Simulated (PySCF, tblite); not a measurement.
**C₄H₅F₃SeSi: geometry, infrared bands and NMR shifts**

Aim: predict the infrared bands and NMR shifts of C₄H₅F₃SeSi (`FC(F)(F)[C@@H]1C=C[SiH2][Se]1`).

Programs: tblite 0.8.0 and PySCF 2.14.0, with density-fitted response routines of our own. Each step states its level of theory. These are calculated values for one molecule in the gas phase, unless marked as measured. Atoms are numbered from 0 throughout.

## (1) The starting structure

14 atoms, charge 0, multiplicity 1; geometry from: force field or distance geometry start.

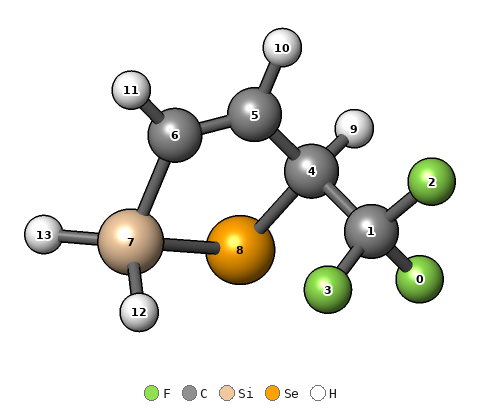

As it starts; fluorine green, carbon grey, silicon light orange, selenium orange, hydrogen white, atoms numbered.

## (2) Optimising the geometry with GFN2-xTB

What the job is given:

```
{"job": {"kind": "relax", "xc": "GFN2-xTB", "basis": "xTB"}, "charge": 0, "multiplicity": 1}
F     -2.414400     0.551100    -1.429200
C     -1.783900     0.236700    -0.257400
F     -2.697600    -0.484500     0.508000
F     -1.453500     1.405900     0.371000
C     -0.601100    -0.635500    -0.616800
C      0.207400    -1.081300     0.486000
C      1.257200    -0.462000     0.879500
Si     1.767000     1.068000     0.004600
Se     0.485100     0.442400    -1.840100
H     -0.987800    -1.540700    -1.169900
H     -0.113600    -2.042400     1.034600
H      1.876200    -0.824500     1.751600
H      1.275200     2.289100     0.610900
H      3.183100     1.077300    -0.355000
```

Launch:

```sh
> OMP_NUM_THREADS=1 python probes_run.py task.json out
```

One launch serves the whole session: the jobs run in the order shown.

Standard output:

```text
step      E/eV     max force
  0    -821.96804    4.239
  1    -822.25976    2.882
  2    -822.36964    0.763
  3    -822.40560    0.579
  4    -822.42655    0.301
  5    -822.43126    0.189
  6    -822.43707    0.183
  7    -822.44149    0.254
  8    -822.44678    0.232
  9    -822.45164    0.190
 10    -822.45625    0.222
 11    -822.46046    0.216
 12    -822.46501    0.175
 13    -822.46979    0.173
 14    -822.47385    0.161
 15    -822.47655    0.154
 16    -822.47851    0.107
 17    -822.48015    0.116
 18    -822.48158    0.104
 19    -822.48297    0.081
 20    -822.48439    0.093
 21    -822.48576    0.084
 22    -822.48685    0.071
 23    -822.48758    0.067
 24    -822.48817    0.079
 25    -822.48879    0.071
 26    -822.48949    0.072
 27    -822.49024    0.069
 28    -822.49099    0.083
 29    -822.49163    0.067
 30    -822.49211    0.058
 31    -822.49250    0.059
 32    -822.49297    0.074
 33    -822.49364    0.101
 34    -822.49455    0.091
 35    -822.49544    0.078
 36    -822.49605    0.073
 37    -822.49647    0.056
 38    -822.49686    0.065
 39    -822.49721    0.056
 40    -822.49748    0.036
 41    -822.49769    0.034
 42    -822.49789    0.036
 43    -822.49811    0.044
 44    -822.49835    0.040
 45    -822.49859    0.039
 46    -822.49887    0.042
 47    -822.49922    0.056
 48    -822.49967    0.062
 49    -822.50018    0.058
 50    -822.50067    0.056
 51    -822.50111    0.052
 52    -822.50152    0.050
 53    -822.50192    0.054
 54    -822.50233    0.052
 55    -822.50274    0.053
 56    -822.50310    0.041
 57    -822.50341    0.045
 58    -822.50365    0.038
 59    -822.50381    0.037
 60    -822.50390    0.020
 61    -822.50395    0.017
 62    -822.50399    0.015
 63    -822.50402    0.015
 64    -822.50403    0.010
```

The steps of the relaxation: (not every step is listed)

| step | energy from step 0 (eV) | largest force (eV/Å) |
| --- | --- | --- |
| 0 | 0.0000 | 4.2392 |
| 1 | -0.2917 | 2.8819 |
| 2 | -0.4016 | 0.7630 |
| 3 | -0.4376 | 0.5789 |
| 4 | -0.4585 | 0.3008 |
| 5 | -0.4632 | 0.1892 |
| 6 | -0.4690 | 0.1831 |
| 7 | -0.4735 | 0.2541 |
| 8 | -0.4787 | 0.2319 |
| 13 | -0.5018 | 0.1726 |
| 18 | -0.5135 | 0.1043 |
| 23 | -0.5195 | 0.0674 |
| 28 | -0.5230 | 0.0829 |
| 33 | -0.5256 | 0.1011 |
| 38 | -0.5288 | 0.0648 |
| 43 | -0.5301 | 0.0436 |
| 48 | -0.5316 | 0.0622 |
| 53 | -0.5339 | 0.0538 |
| 58 | -0.5356 | 0.0377 |
| 59 | -0.5358 | 0.0370 |
| 60 | -0.5359 | 0.0205 |
| 61 | -0.5359 | 0.0175 |
| 62 | -0.5360 | 0.0146 |
| 63 | -0.5360 | 0.0152 |
| 64 | -0.5360 | 0.0097 |

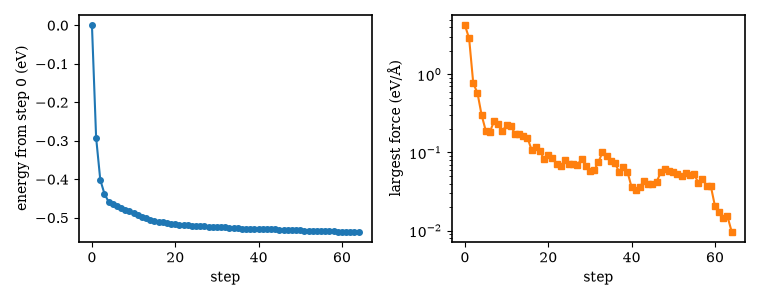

Energy and largest force along the relaxation.

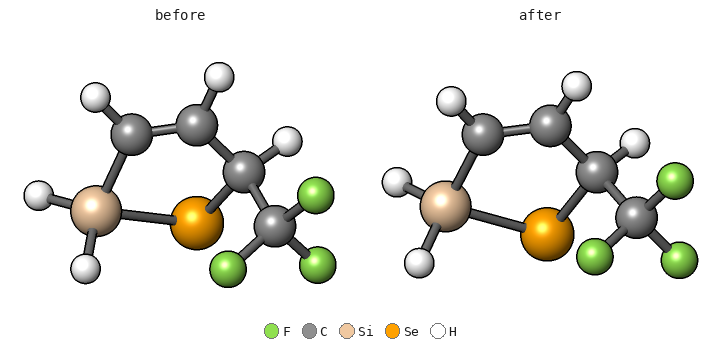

The geometry before (left) and after (right).

Close pairs (by a distance rule), those that changed most:

| bond | before (Å) | after (Å) | change (Å) |
| --- | --- | --- | --- |
| C5–H10 | 1.152 | 1.083 | -0.069 |
| C4–C5 | 1.438 | 1.496 | +0.058 |
| C6–H11 | 1.129 | 1.078 | -0.051 |
| C6–Si7 | 1.835 | 1.883 | +0.049 |
| C1–F2 | 1.393 | 1.346 | -0.047 |
| C5–C6 | 1.281 | 1.324 | +0.043 |
| Si7–Se8 | 2.332 | 2.290 | -0.041 |
| C4–H9 | 1.129 | 1.096 | -0.033 |

The end geometry stands in the next job.

## (3) Infrared spectrum with GFN2-xTB

What the job is given:

```
{"job": {"kind": "ir", "xc": "GFN2-xTB", "basis": "xTB"}, "charge": 0, "multiplicity": 1}
F     -2.583551     0.478054    -1.343849
C     -1.873030     0.079533    -0.284519
F     -2.669054    -0.746523     0.418983
F     -1.677767     1.159891     0.483449
C     -0.568110    -0.583256    -0.680914
C      0.168013    -1.007388     0.551033
C      1.253358    -0.381246     0.979427
Si     1.905244     1.049954    -0.056707
Se     0.430344     0.733091    -1.780086
H     -0.821178    -1.436382    -1.320096
H     -0.285137    -1.837234     1.078948
H      1.733758    -0.690491     1.893354
H      1.720902     2.352267     0.579183
H      3.265531     0.829258    -0.540371
```

Standard output:

```text
mode    cm-1     km/mol
  1      33.8      2.11
  2      54.4      0.30
  3     123.1      1.43
  4     160.0      1.60
  5     241.4      1.56
  6     282.1      4.47
  7     300.3      0.14
  8     362.9     32.11
  9     392.6      1.19
 10     460.4     11.04
 11     482.7     48.99
 12     489.3     13.59
 13     494.2     17.51
 14     557.6     35.28
 15     593.6      3.15
 16     610.4    231.90
 17     688.4     28.37
 18     741.0     99.30
 19     756.5    240.06
 20     788.8     56.24
 21     851.5     50.00
 22     912.0      0.22
 23     998.6     26.31
 24    1023.9    226.20
 25    1065.9    218.48
 26    1107.0      6.01
 27    1164.1    106.05
 28    1170.2    113.57
 29    1224.5     70.61
 30    1283.4      0.85
 31    1656.7     27.92
 32    2272.5    281.42
 33    2279.2    163.73
 34    2927.0      4.38
 35    3042.9     16.57
 36    3094.5     14.53
```

The strongest bands and the atoms that carry them (share of the mass-weighted mode):

| cm⁻¹ | km/mol | atoms |
| --- | --- | --- |
| 610 | 231.9 | H12 44 %, H13 43 % |
| 756 | 240.1 | H13 41 %, H12 35 % |
| 1024 | 226.2 | C1 52 %, H9 19 %, F2 14 % |
| 1066 | 218.5 | C1 70 %, F0 17 % |
| 1164 | 106.0 | C1 45 %, H9 29 % |
| 1170 | 113.6 | C1 32 %, C4 18 %, H10 15 %, H11 14 % |
| 2272 | 281.4 | H12 79 %, H13 17 % |
| 2279 | 163.7 | H13 80 %, H12 18 % |

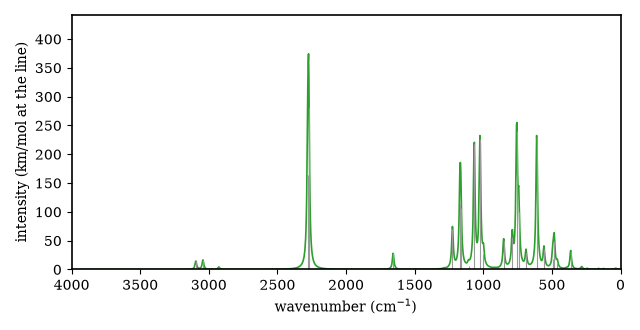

The infrared spectrum from these modes, unscaled. Lines are broadened to a width of 14 cm⁻¹ (Lorentzian).

## (4) Nuclear shieldings: PBE0/pcSseg-1

Settings changed since step 3:

```diff
@@ -1,2 +1,2 @@
-{"job": {"kind": "ir", "xc": "GFN2-xTB", "basis": "xTB"}, "charge": 0, "multiplicity": 1}
+{"job": {"kind": "nmr", "xc": "PBE0", "basis": "pcSseg-1"}, "charge": 0, "multiplicity": 1}
 F     -2.583551     0.478054    -1.343849
```

With the program's defaults for keys left out, this is: GIAO PBE0/pcSseg-1 NMR shielding, non-relativistic, gas phase.

Standard output:

```text
coarse grid: 62728 points
cycle   1  E = -3144.7021989671  dE =  4.060e-01  |g| = 1.103e+00  |ddm| = 3.696e+00
cycle   2  E = -3144.5506068952  dE =  1.516e-01  |g| = 1.403e+00  |ddm| = 1.248e+00
cycle   3  E = -3144.8462418811  dE = -2.956e-01  |g| = 2.143e-01  |ddm| = 8.555e-01
cycle   4  E = -3144.8521776258  dE = -5.936e-03  |g| = 9.909e-02  |ddm| = 2.382e-01
cycle   5  E = -3144.8545293222  dE = -2.352e-03  |g| = 2.792e-02  |ddm| = 1.100e-01
cycle   6  E = -3144.8547000758  dE = -1.708e-04  |g| = 4.365e-03  |ddm| = 2.306e-02
cycle   7  E = -3144.8547040942  dE = -4.018e-06  |g| = 1.735e-03  |ddm| = 5.324e-03
final grid: 131504 points
cycle   8  E = -3144.8547254951  dE =  6.907e-07  |g| = 2.441e-03  |ddm| = 4.576e-03
cycle   9  E = -3144.8547237971  dE =  1.698e-06  |g| = 3.562e-03  |ddm| = 5.663e-03
cycle  10  E = -3144.8547270639  dE = -3.267e-06  |g| = 1.999e-04  |ddm| = 3.320e-03
cycle  11  E = -3144.8547270689  dE = -5.026e-09  |g| = 2.613e-05  |ddm| = 1.508e-04
cycle  12  E = -3144.8547270690  dE = -1.278e-10  |g| = 5.211e-06  |ddm| = 2.230e-05
converged SCF energy = -3144.8547270690

GIAO shielding tensors (ppm)
atom      isotropic    diamagn.    paramagn.     s11        s22        s33       span
  0 F      244.866     472.145    -227.280    164.033    237.364    333.201    169.168
  1 C       51.887     243.941    -192.054     45.365     52.667     57.630     12.265
  2 F      257.084     473.721    -216.637    170.953    261.787    338.513    167.559
  3 F      262.025     476.005    -213.980    181.590    265.045    339.439    157.849
  4 C      120.617     250.743    -130.125     82.341    136.376    143.134     60.793
  5 C       33.295     254.522    -221.227    -82.129     37.874    144.142    226.270
  6 C       47.265     258.747    -211.482    -55.451     44.563    152.683    208.134
  7 Si     360.953     878.910    -517.957    299.414    357.224    426.222    126.808
  8 Se    1923.044    3000.221   -1077.176   1499.644   1632.153   2637.337   1137.693
  9 H       27.016      30.541      -3.525     22.314     25.105     33.628     11.315
 10 H       24.551      30.862      -6.311     21.842     24.984     26.827      4.985
 11 H       25.100      29.700      -4.601     23.494     24.908     26.897      3.403
 12 H       26.090      27.641      -1.551     21.907     23.623     32.740     10.833
 13 H       26.207      27.397      -1.190     21.824     23.468     33.330     11.506
```

Run time: 94 s. Hardware: 1 thread of Arm Neoverse N1, shared host; peak memory 0.92 GiB.

Shifts follow as δ = σ(reference) − σ, with reference shieldings (ppm) from runs at the same level and on the same kind of geometry: ¹H TMS 31.72, ¹³C TMS 186.9, ²⁹Si TMS 349.2, ¹⁹F CFCl3 170.9, ⁷⁷Se Me2Se 1758. The references are single molecules in the gas phase, so shifts against H2O, NH3, PH3, H3PO4 or CFCl3 are not on the usual liquid scales and can be off by tens of ppm. Atoms listed in one row are averaged.

| atoms | environment | σ (ppm) | δ (ppm) |
| --- | --- | --- | --- |
| C5 | alkene CH | 33.3 | 153.6 |
| C6 | alkene CH | 47.3 | 139.7 |
| C1 | CF3 carbon | 51.9 | 135.0 |
| C4 | allylic sp3 CH bonded to Se | 120.6 | 66.3 |
| H10 | hydrogen on an alkene CH | 24.55 | 7.17 |
| H11 | hydrogen on an alkene CH | 25.10 | 6.62 |
| H12 | hydrogen on a silicon bonded to C, Se, in a 5-membered ring | 26.09 | 5.63 |
| H13 | hydrogen on a silicon bonded to C, Se, in a 5-membered ring | 26.21 | 5.51 |
| H9 | hydrogen on an allylic sp3 CH bonded to Se | 27.02 | 4.70 |
| F0, F2, F3 | fluorine of a CF3 group | 254.7 | -83.7 |
| Si7 | silicon bonded to C, Se, 2 H, in a 5-membered ring | 361.0 | -11.8 |
| Se8 | selenium bonded to C, Si, in a 5-membered ring | 1923 | -165 |

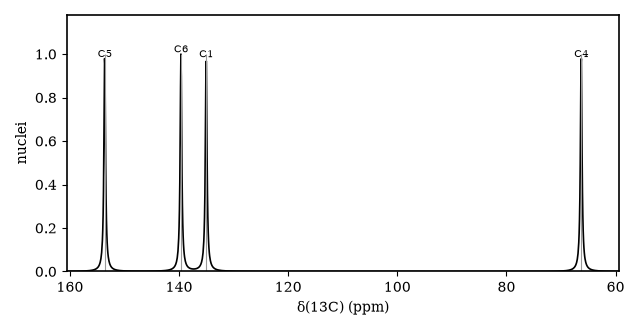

¹³C lines at the computed shifts, without couplings. Lines are broadened to a width of 0.35 ppm (Lorentzian).

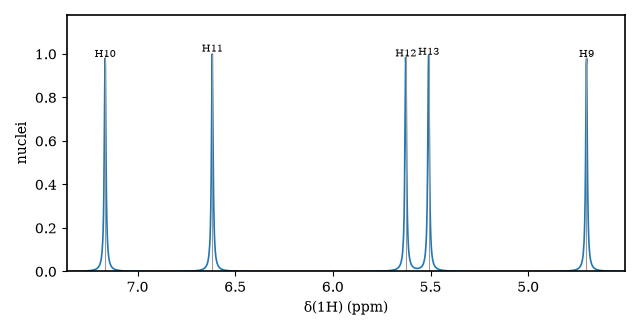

¹H lines at the computed shifts, without couplings. Lines are broadened to a width of 0.01 ppm (Lorentzian).

Charges from the same density, by scheme (e):

| atoms | Mulliken | IAO | Hirshfeld | ESP fit |
| --- | --- | --- | --- | --- |
| F0, F2, F3 | -0.26 | -0.28 | -0.09 | -0.17 |
| C1 | 0.87 | 0.80 | 0.25 | 0.57 |
| C4 | -0.43 | -0.27 | -0.07 | -0.49 |
| C5 | -0.07 | -0.12 | -0.04 | -0.07 |
| C6 | -0.35 | -0.41 | -0.14 | -0.38 |
| Si7 | 0.72 | 0.64 | 0.30 | 0.58 |
| Se8 | -0.27 | -0.09 | -0.05 | -0.16 |

Mulliken charges:

F0 -0.26; C1 0.87; F2 -0.27; F3 -0.26; C4 -0.43; C5 -0.07; C6 -0.35; Si7 0.72; Se8 -0.27; H9 0.19; H10 0.13; H11 0.13; H12 -0.06; H13 -0.07

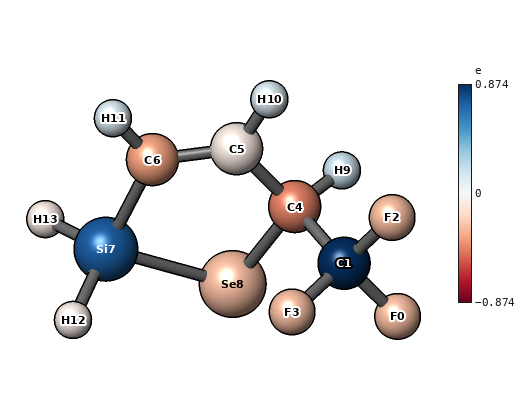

Mulliken charges, as colours on the atoms.

Mayer bond orders: F0–C1 1.01, C1–F2 0.99, C1–F3 1.01, C1–C4 0.91, C4–C5 0.98, C5–C6 1.93, C6–Si7 0.89, Si7–Se8 0.92, Se8–C4 1.03.

Ring of atoms C4, C5, C6, Si7, Se8: NICS(0) -5.9, NICS(1) -4.3, NICS(1)zz -3.9 ppm (means of both faces).

Orbitals, density, ELF and potential are computed afterwards from the orbital file.

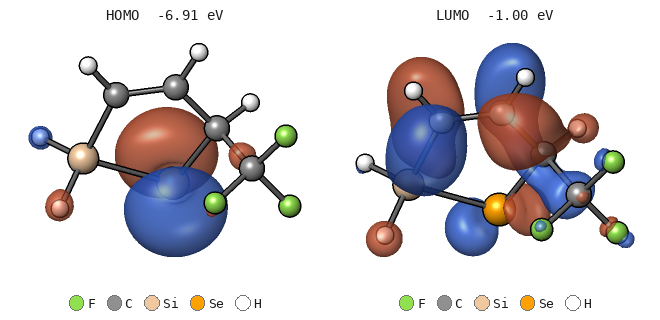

Frontier orbitals at PBE0/pcSseg-1; each surface holds 70 % of the orbital's density, blue and red mark the sign.

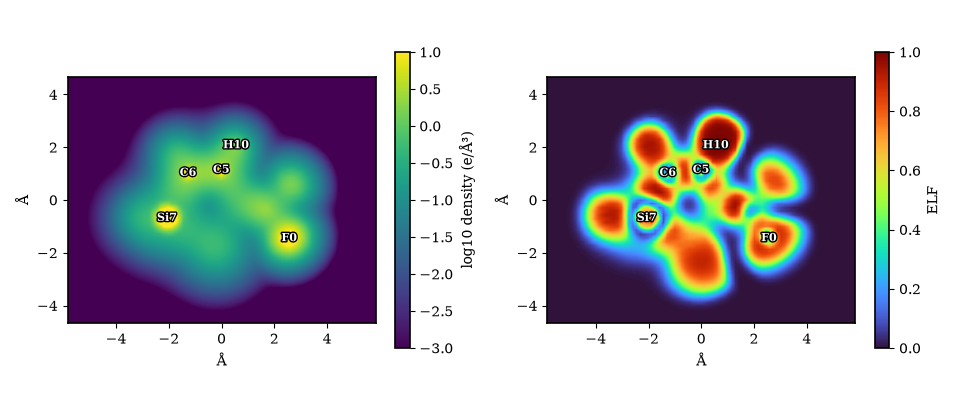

Density (left) and ELF (right) in a plane through or near 5 of the atoms.

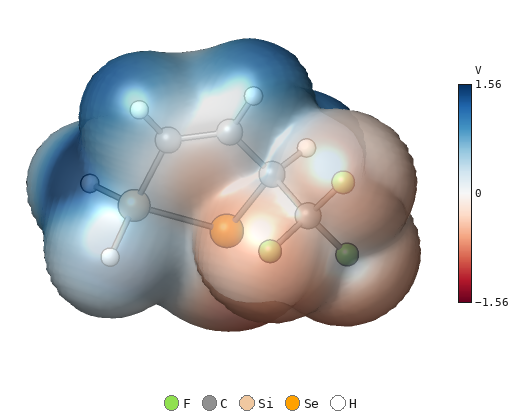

The potential that a unit positive charge feels on the 0.002 e/bohr³ surface, from -0.82 V near Se8 to 1.56 V near Si7.

## (5) Outcome

| quantity | value |
| --- | --- |
| strongest single infrared mode (GFN2-xTB) | 2272 cm⁻¹, 281 km/mol |
| zero-point energy (GFN2-xTB) | 49.6 kcal/mol |
| ¹³C shifts against TMS (PBE0/pcSseg-1) | 153.6, 139.7, 135.0, 66.3 ppm |
| ¹H shifts against TMS (PBE0/pcSseg-1) | 7.17, 6.62, 5.63, 5.51, 4.70 ppm |
| ¹⁹F shifts against CFCl3 (PBE0/pcSseg-1, means over atoms taken as alike) | -83.7 ppm |
| ²⁹Si shifts against TMS (PBE0/pcSseg-1) | -11.8 ppm |
| ⁷⁷Se shifts against Me2Se (PBE0/pcSseg-1) | -165 ppm |
| surface potential, least and greatest | -0.82 V and 1.56 V |

In words: Over 64 steps the energy fell by 0.536 eV; of the close pairs, C5–H10 changed most, 1.152 to 1.083 Å. No mode is imaginary among the 36: a minimum at this level. The strongest single mode, at 2272 cm⁻¹, moves mainly H12. GFN2-xTB is a fitted tight-binding method: band positions and strengths are rough. Its intensities can rank the bands wrongly. At PBE0/pcSseg-1: The largest span, 1138 ppm, is at Se8, where the paramagnetic term is -1077 ppm. At PBE0/pcSseg-1, counted by nearest atom on the grid, the HOMO lies on Se8 81 %, the LUMO on C5, C6 about 27 % each; Se8 9 %. Spin-orbit coupling is left out, which matters for shieldings and couplings at and beside the heavy atoms.
